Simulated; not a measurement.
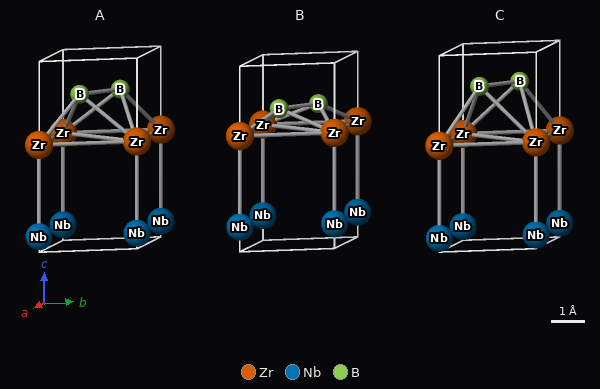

3 geometries from one relaxation of a crystal of ZrNbB$_{2}$ (a generated structure, set up in P6mm) (coarse preliminary run), in shuffled order. A ball-and-stick model of the cell of the calculation, seen slightly off an axis.

Theory: DFT PBE, scalar-relativistic, plane waves, PAW. Set-up: plane-wave cutoff 420 eV; k-point mesh 6 × 6 × 4; occupations gaussian; smearing width 0.1 eV; no spin polarisation; cell and atoms relaxed; force threshold 0.04 eV/Å; at most 70 steps.

### Order the frames from highest to lowest energy.

B, A, C. They are steps 0, 2, 7, at +2658 meV per atom, +119 meV per atom relative to the last. The energy falls by 2658 meV per atom in 6 accepted moves (7 points after the start). Largest force component: 19 eV/Å at the start, 0.011 eV/Å at the end. The pressure goes from 85.78 to 0.18 GPa. At 1 point the geometry stayed and the basis and grid were re-selected for the new cell (energy shift of 1.5 meV per atom at most each time). The largest move relative to the cell is that of the Zr atom, 0.50 Å along −c. By element the largest moves are Zr 0.50 Å, B 0.45 Å, Nb 0.39 Å. The drawn cell changes as follows: a = b 3.073 → 3.141 Å (+2.2 %), c 5.822 → 6.164 Å (+5.9 %); the volume changes by +10.6 %. Some distances before and after: B–Zr 1.911 → 2.488 Å, B–Nb 2.874 → 2.389 Å, Nb–Zr 2.970 → 3.259 Å, Nb–Nb 3.073 → 3.141 Å. The space group stays P6mm (No. 183). Cost: 24 s on 1 thread of Intel(R) Xeon(R) Platinum 8259CL CPU @ 2.50GHz (Skylake/Cascade Lake), with other jobs on the host, peak memory 0.42 GiB.
